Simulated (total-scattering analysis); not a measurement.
# Neighbours in disordered BeF₂

The sample is disordered BeF₂ at 1100 K, 72 atoms in a periodic box. The method: ab initio molecular dynamics, DFT, PBE, plane waves, PAW, Langevin thermostat, no spin, fixed volume, run in the unnamed code. The density is 1.79 g/cm³, the mean pressure −1.1 GPa. All curves are averages over 0.9 ps. That is long enough for bond lengths and angles, too short for slow changes of the network. How it was made: a classical melt of SiO2 with the elements renamed and the cell rescaled, rescaled to the set density and run at 1430 K first.

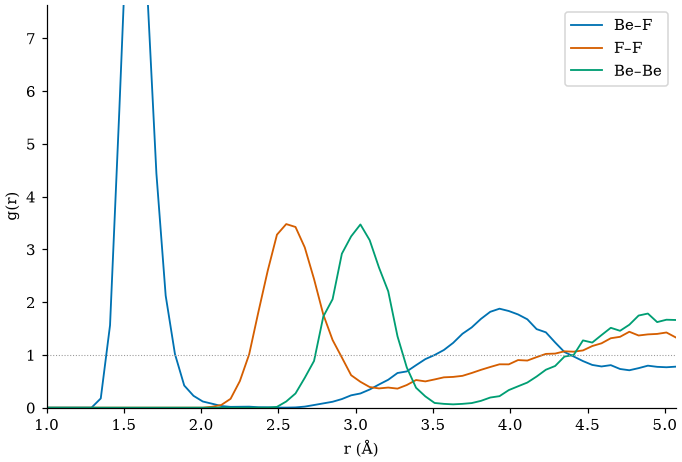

The first peak of Be–F runs out of the frame, up to g = 11. The Be–F curve has its first peak at 1.58 Å and its first minimum at 2.44 Å. Counting up to there gives 4.00 F atoms around each Be. Seen from F there are 2.00 Be: the same bonds, shared out over 2.00 times as many atoms. Between this shell and the next g(r) falls nearly to zero, so the count doesn't depend on the exact end. F–F and Be–Be pairs mostly aren't bonded: their first peaks are distances between second neighbours. Where g is still large at the end of a shell, the count depends much on where that end is set.

```
pair a–b  first peak (Å)  end of the first shell (Å)  g there  b around a  a around b
    Be–F            1.58                        2.44     0.01        4.00        2.00
     F–F            2.57                        3.22     0.37        6.53        6.53
   Be–Be            3.03                        3.64     0.07        4.00        4.00
```

Unless a measurement is named, the values are calculated.

Cost of the run (unnamed code, dynamics of 818 steps, PBE, BeF2, 72 atoms, k-mesh 1×1×1, cutoff 420 eV): 62 min of wall time on 4 threads of Arm Neoverse V2, shared host.
